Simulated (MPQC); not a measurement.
# One shape, several levels: CH5N (SMILES CN)

Wanted: a comparison of 5 runs (HF/STO-3G, HF/3-21G, HF/def2-SVP, B3LYP/6-31G, PBE0/def2-SVP) of CH5N. 

The calculation is run with MPQC 2.3.1.

## 1. The system as given

The species is CH5N (7 atoms), meant as a singlet with charge 0. As SMILES, `CN`. Geometry: relaxed at PBE0-D4/def2-TZVP.

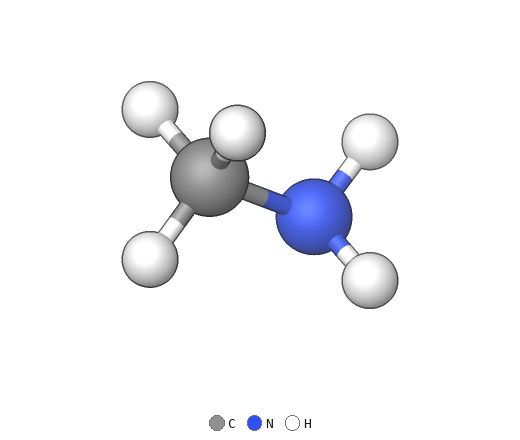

The structure, seen from a chosen angle (carbon grey, nitrogen blue, hydrogen white).

## 2. Energy and gradient at HF/STO-3G (run 1)

Input file job.in:

```
% emacs should use -*- KeyVal -*- mode
molecule<Molecule>: (
   symmetry = c1
   unit = bohr
   { atoms geometry } = {
      C  [ -0.89535224  -0.26153810  -0.53195790 ]
      N  [ 1.51480446   0.73869394   0.32219830 ]
      H  [ -1.86024640  -1.52387515   0.80785792 ]
      H  [ -0.61831839  -1.30523383  -2.29129293 ]
      H  [ -2.17412991   1.30258822  -0.95525656 ]
      H  [ 2.73632343  -0.68143524   0.70581271 ]
      H  [ 1.29691904   1.73061118   1.94244948 ]
   }
)
basis<GaussianBasisSet>: (
   name = "STO-3G"
   molecule = $:molecule
   basisdir = "."
   puream = yes
)
mpqc: (
   checkpoint = no
   savestate = no
   restart = no
   do_energy = yes
   do_gradient = yes
   optimize = no
   mole<CLHF>: (
      molecule = $:molecule
      basis = $:basis
      total_charge = 0
      memory = 1000000000
      print_evals = yes
      print_npa = yes
      maxiter = 120
      value_accuracy = 1e-08
      guess_wavefunction<CLHF>: (
         molecule = $:molecule
         total_charge = 0
         memory = 1000000000
         value_accuracy = 1e-3
         basis<GaussianBasisSet>: (
            name = "MINI (Huzinaga)"
            molecule = $:molecule
         )
      )
   )
)
```

The basis set STO-3G is read from a file made from the Basis Set Exchange's data (not shown).

Started as:

```console
$ mpqc job.in > job.out
```

What it wrote:

```text
MPQC: Massively Parallel Quantum Chemistry
[...]
      CLSCF::init: total charge = 0
[...]
      nbasis = 15
[...]
      iter     1 energy =  -94.1425883276 delta = 4.25314e-01
[...]
  LUMO is    10   A =   0.628205
  total scf energy =  -94.0308501073
[...]
Value of the MolecularEnergy:  -94.0308501073
  Gradient of the MolecularEnergy:
      1    0.0236193703
      2    0.0097878947
      3    0.0085617268
      4   -0.0125604815
      5   -0.0160994225
      6    0.0165674076
      7   -0.0036092932
      8   -0.0030065782
      9    0.0016276576
     10   -0.0006075272
     11   -0.0002780919
     12   -0.0028925684
[...]
      symmetry = c1
[...]
```

It took 0.2 s on 1 thread of Arm Neoverse V2, shared host.

## 3. Energy and forces at HF/3-21G (run 2)

Input file mol.in:

```
% emacs should use -*- KeyVal -*- mode
molecule<Molecule>: (
    symmetry = c1
    unit = angstrom
    { atoms geometry } = {
        C  [ -0.473800    -0.138400    -0.281500 ]
        N  [ 0.801600     0.390900     0.170500 ]
        H  [ -0.984400    -0.806400     0.427500 ]
        H  [ -0.327200    -0.690700    -1.212500 ]
        H  [ -1.150500     0.689300    -0.505500 ]
        H  [ 1.448000    -0.360600     0.373500 ]
        H  [ 0.686300     0.915800     1.027900 ]
    }
)
basis<GaussianBasisSet>: (
    name = "3-21G"
    molecule = $:molecule
    basisdir = "."
    puream = yes
)
mpqc: (
    checkpoint = no
    savestate = no
    restart = no
    do_energy = yes
    do_gradient = yes
    optimize = no
    mole<CLHF>: (
        molecule = $:molecule
        basis = $:basis
        total_charge = 0
        memory = 1000000000
        print_evals = yes
        print_npa = yes
        maxiter = 120
        value_accuracy = 1e-08
        guess_wavefunction<CLHF>: (
            molecule = $:molecule
            total_charge = 0
            memory = 1000000000
            value_accuracy = 1e-3
            basis<GaussianBasisSet>: (
                name = "3-21G"
                molecule = $:molecule
            )
        )
    )
)
```

The basis set 3-21G is read from a file made from the Basis Set Exchange's data (not shown).

Started as:

```console
$ mpqc mol.in > mol.out
```

What it wrote:

```text
MPQC: Massively Parallel Quantum Chemistry
[...]
      CLSCF::init: total charge = 0
[...]
      nbasis = 28
[...]
      iter     1 energy =  -93.9668192757 delta = 1.74134e-01
[...]
  LUMO is    10   A =   0.269358
  total scf energy =  -94.6801422078
[...]
Value of the MolecularEnergy:  -94.6801422078
  Gradient of the MolecularEnergy:
      1    0.0214482212
      2    0.0062234747
      3    0.0129425553
      4   -0.0119160769
      5    0.0027111219
      6   -0.0193139233
      7   -0.0031617404
      8   -0.0037143430
      9    0.0035374921
     10    0.0006923745
     11   -0.0030521804
     12   -0.0057236993
[...]
      symmetry = c1
[...]
```

It took 0.48 s on 1 thread of Arm Neoverse V2, shared host.

Runs 3 to 4 aren't shown in full; the table further down has their settings and results.

## 4. Energy and gradient at PBE0/def2-SVP (run 5)

Input file job.in:

```
% emacs should use -*- KeyVal -*- mode
molecule<Molecule>: (
    symmetry = c1
    unit = bohr
    { atoms geometry } = {
        C  [ -0.89535224    -0.26153810    -0.53195790 ]
        N  [ 1.51480446     0.73869394     0.32219830 ]
        H  [ -1.86024640    -1.52387515     0.80785792 ]
        H  [ -0.61831839    -1.30523383    -2.29129293 ]
        H  [ -2.17412991     1.30258822    -0.95525656 ]
        H  [ 2.73632343    -0.68143524     0.70581271 ]
        H  [ 1.29691904     1.73061118     1.94244948 ]
    }
)
basis<GaussianBasisSet>: (
    name = "def2-SVP"
    molecule = $:molecule
    basisdir = "."
    puream = yes
)
mpqc: (
    checkpoint = no
    savestate = no
    restart = no
    do_energy = yes
    do_gradient = yes
    optimize = no
    mole<CLKS>: (
        molecule = $:molecule
        basis = $:basis
        total_charge = 0
        memory = 1000000000
        print_evals = yes
        print_npa = yes
        maxiter = 120
        value_accuracy = 1e-08
        functional<SumDenFunctional>: (
            a0 = 0.25
            coefs = [ 0.75 1 ]
            funcs: [ <PBEXFunctional>: () <PBECFunctional>: () ]
        )
        integrator<RadialAngularIntegrator>: ( grid = xfine )
        guess_wavefunction<CLHF>: (
            molecule = $:molecule
            total_charge = 0
            memory = 1000000000
            value_accuracy = 1e-3
            basis<GaussianBasisSet>: (
                name = "MINI (Huzinaga)"
                molecule = $:molecule
            )
        )
    )
)
```

The basis set def2-SVP is read from a file made from the Basis Set Exchange's data (not shown).

Started as:

```console
$ mpqc job.in > job.out
```

What it wrote:

```text
MPQC: Massively Parallel Quantum Chemistry
[...]
      CLSCF::init: total charge = 0
[...]
      nbasis = 15
[...]
      iter     1 energy =  -94.1425883276 delta = 4.25314e-01
[...]
  Integrated electron density error = -0.001818244167
  iter     1 energy =  -95.4054905170 delta = 9.86033e-02
  Integrated electron density error = 0.000019030206
  iter     2 energy =  -95.6351015173 delta = 2.66054e-02
[...]
  Integrated electron density error = 0.000000026790
  iter    10 energy =  -95.6664228692 delta = 5.12775e-07
  Integrated electron density error = 0.000000026788
  iter    11 energy =  -95.6664228692 delta = 7.45124e-08
  Integrated electron density error = 0.000000026789
  iter    12 energy =  -95.6664228692 delta = 1.37137e-08
[...]
  LUMO is    10   A =   0.072512
  total scf energy =  -95.6664228692
[...]
  Integrated electron density error = 0.000000027428
  Total Gradient:
[...]
Value of the MolecularEnergy:  -95.6664228692
  Gradient of the MolecularEnergy:
      1   -0.0107240470
      2   -0.0038847773
      3   -0.0047972552
      4    0.0046779492
      5   -0.0010530667
      6    0.0073428838
      7    0.0041937747
      8    0.0041158661
      9   -0.0031716977
     10    0.0001126564
     11    0.0031898495
     12    0.0051587429
[...]
        symmetry = c1
[...]
```

Wall time 26 s (1 thread of Arm Neoverse V2, shared host); peak memory 0.16 GiB.

## 5. All runs side by side

| run | level | starting guess | integration grid | energy (Eh) | HOMO energy (eV) | LUMO energy (eV) | HOMO–LUMO gap (eV) | wall time |
| --- | --- | --- | --- | --- | --- | --- | --- | --- |
| 1 | HF/STO-3G | MINI (Huzinaga) | – | -94.030850 | -8.72 | 17.09 | 25.81 | 0.2 s |
| 2 | HF/3-21G | 3-21G | – | -94.680142 | -10.12 | 7.33 | 17.45 | 0.48 s |
| 3 | HF/def2-SVP | STO-3G | – | -95.145433 | -10.48 | 4.88 | 15.36 | 3.3 s |
| 4 | B3LYP/6-31G | STO-3G | xfine | -95.823628 | -5.90 | 2.26 | 8.16 | 9.9 s |
| 5 | PBE0/def2-SVP | MINI (Huzinaga) | xfine | -95.666423 | -6.47 | 1.97 | 8.44 | 26 s |

## 6. What came out

| quantity | value |
| --- | --- |
| run 5: total energy | -95.66642 Eh |
| run 5: HOMO energy | -6.47 eV |
| run 5: LUMO energy | 1.97 eV |
| run 5: HOMO–LUMO gap | 8.44 eV |
| run 5: largest force on an atom | 0.636 eV/Å |

In words: The HOMO–LUMO gap runs from 8.16 eV (B3LYP/6-31G) to 25.81 eV (HF/STO-3G). The two ends differ in method and basis. Totals of different functionals can't be ranked against each other. In run 1 the basis is minimal, so the values are rough. All runs together took 40 s, the longest 26 s.
